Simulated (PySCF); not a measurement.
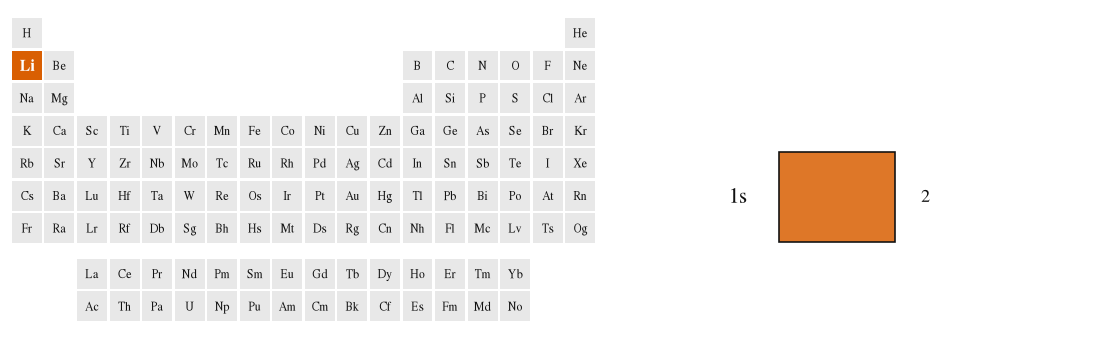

*Left, the place of lithium in the periodic table; right, the outer shells of the nominal configuration: a box for each of the 2l + 1 orbitals, shaded by the share of the shell that is filled, with the electron count at the right.*

Atomic calculation, with input and output: Li⁺

- system: Li⁺, configuration 1s2, multiplicity 1.
- method: unrestricted PBE, pcseg-2, non-relativistic, point nucleus (PySCF)

Input:
```python
from pyscf import gto, scf, dft, mp, cc
import basis_set_exchange as bse
mol = gto.M(atom="Li 0 0 0", charge=1, spin=0, symmetry="D2h",
            basis=gto.basis.parse(bse.get_basis("pcseg-2", elements=["Li"], fmt="nwchem", header=False)))
mf = dft.UKS(mol, xc="PBE")
mf.irrep_nelec = {'Ag': (1, 1)}
mf.kernel()
```

The script is an equivalent of what the driver set up; the driver started from orbitals of its own, so the log can be shorter than this script's would be, and it computed the properties (radii, ⟨L²⟩, response) afterwards. It also set what the script leaves out: ang = 26. It held the occupations shell by shell, which the script's counts by irreducible representation don't always enforce.

The run was one of a batch that the task file lists, launched with:
```bash
OMP_NUM_THREADS=1 python <driver script> TASK.json OUT
```

The program's output (extracts):
```
damping factor = 0
level_shift factor = 0
DIIS = <class 'pyscf.scf.diis.CDIIS'>
diis_start_cycle = 1
diis_space = 10
diis_damp = 0
SCF conv_tol = 1e-09
SCF conv_tol_grad = None
number electrons alpha = 1  beta = 1
XC functionals = PBE
    J. P. Perdew, K. Burke, and M. Ernzerhof.,  Phys. Rev. Lett. 77, 3865 (1996)
    J. P. Perdew, K. Burke, and M. Ernzerhof.,  Phys. Rev. Lett. 78, 1396 (1997)
    J. P. Perdew, K. Burke, and M. Ernzerhof.,  Phys. Rev. Lett. 77, 3865 (1996)
    J. P. Perdew, K. Burke, and M. Ernzerhof.,  Phys. Rev. Lett. 78, 1396 (1997)
cycle= 1 E= -7.25639503325429  delta_E= -0.000404  |g|= 0.00259  |ddm|= 0.0565
cycle= 2 E= -7.25639621519109  delta_E= -1.18e-06  |g|= 0.000487  |ddm|= 0.0175
cycle= 3 E= -7.25639626202842  delta_E= -4.68e-08  |g|= 4.24e-06  |ddm|= 0.00272
cycle= 4 E= -7.25639626203176  delta_E= -3.34e-12  |g|= 6.38e-11  |ddm|= 2.42e-05
converged SCF energy = -7.25639626203176  <S^2> = -1.3322676e-15  2S+1 = 1
```

Outcome:

| quantity | value |
| --- | --- |
| outcome | converged |
| total energy | −7.256396 hartree |
| kinetic energy | 7.209451 hartree |
| SCF iterations | 4 |
| hardware | 1 thread of Intel Xeon, 54 GiB of memory available, shared host |

What is odd here:

This input holds a deliberate oddity: angular grid far too coarse. The program ran to the end. The state is spherical (⟨L²⟩ = 0), so a coarse angular grid should matter little or not at all here.

Timing: the PySCF run behind this needed 0.02 s (wall time) on one thread of Intel Xeon 6975P-C. The machine was shared with other jobs, which can slow a run.
